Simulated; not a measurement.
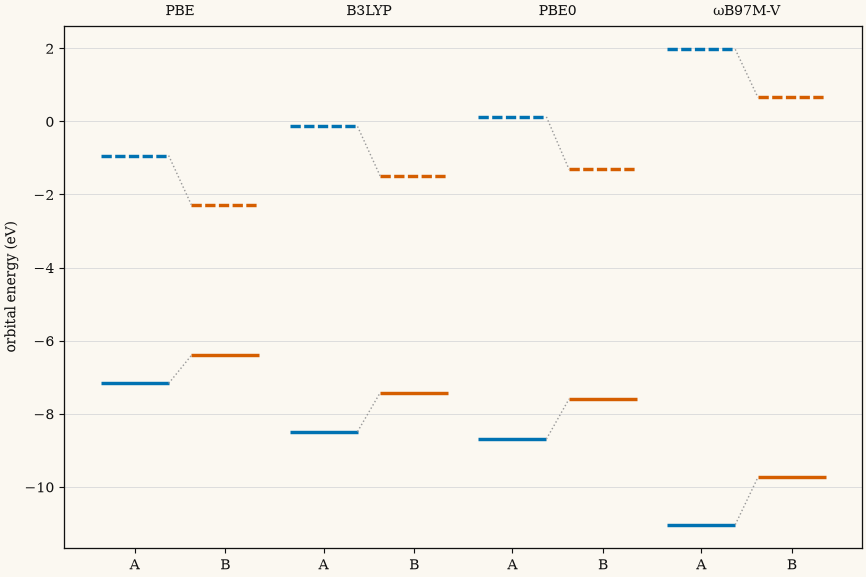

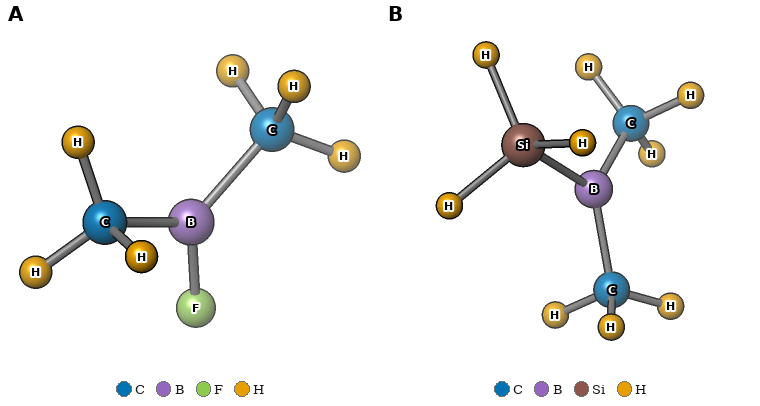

One change: A, C₂H₆BF (SMILES CB(C)F), becomes B, C₂H₉BSi (SMILES CB(C)[SiH3]). F on B is replaced by SiH₃. HOMO (solid) and LUMO (dashed) computed in def2-TZVPP at PBE0-D4/def2-TZVP geometries, both minima by their frequencies, gas phase. Empty levels above zero depend strongly on the basis.

Question: What does the change do to HOMO and LUMO?

Answer: PBE: the HOMO rises by 0.77 eV, the LUMO falls by 1.35 eV, and the separation goes from 6.23 to 4.12 eV. B3LYP: the HOMO rises by 1.07 eV, the LUMO falls by 1.36 eV, and the separation goes from 8.35 to 5.93 eV. PBE0: the HOMO rises by 1.10 eV, the LUMO falls by 1.44 eV, and the separation goes from 8.82 to 6.28 eV. ωB97M-V: the HOMO rises by 1.30 eV, the LUMO falls by 1.32 eV, and the separation goes from 13.01 to 10.39 eV.

Question: Do the functionals agree on the effect?

Answer: They agree on the direction for both levels; the HOMO shift lies between 0.77 and 1.30 eV and the LUMO shift between −1.44 and −1.32 eV, while the separations themselves differ by up to 6.8 eV between functionals.
